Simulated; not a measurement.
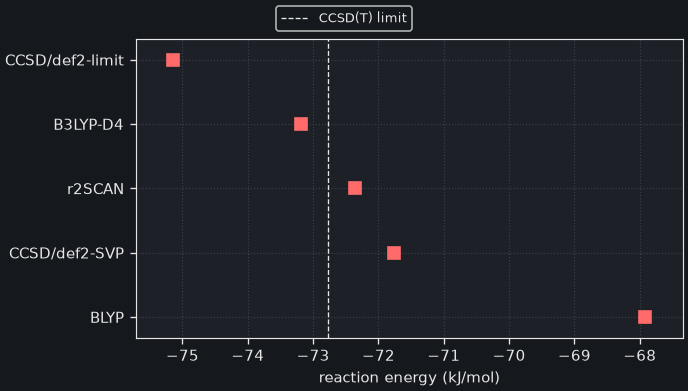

Electronic reaction energy of CH₆ClGaSi (C[SiH2][GaH][Cl]) + CH₄O (CO) → C₂H₈OSi (CO[SiH2]C) + GaH₂Cl ([Cl][GaH2]) (SMILES in brackets) at several levels (functionals in def2-TZVPP unless a basis is named), isolated molecules at PBE0-D4 triple-zeta geometries, minima by their frequencies, no zero-point or thermal terms. The line is frozen-core CCSD(T) at the basis limit (MP2 extrapolated from triple and quadruple zeta, plus CCSD(T) less MP2 in a smaller set). No dispersion term is added to r2SCAN and BLYP. The distance of CCSD/def2-SVP to the limit includes basis error.

> What range do the values span, the line included?

From −75.1 kJ/mol (CCSD/def2-limit) to −67.9 kJ/mol (BLYP).

> Give the values.

| level | kJ/mol | less CCSD(T) limit |
| --- | --- | --- |
| CCSD/def2-limit | −75.1 | −2.4 |
| B3LYP-D4 | −73.2 | −0.4 |
| r2SCAN | −72.4 | 0.4 |
| CCSD/def2-SVP | −71.8 | 1.0 |
| BLYP | −67.9 | 4.9 |
| CCSD(T) limit | −72.8 | 0.0 |

Known limits of this run: no scalar relativity up to krypton; outer-core shells are correlated without core-valence functions, which makes the correlated values less sure; one conformer of each flexible molecule.
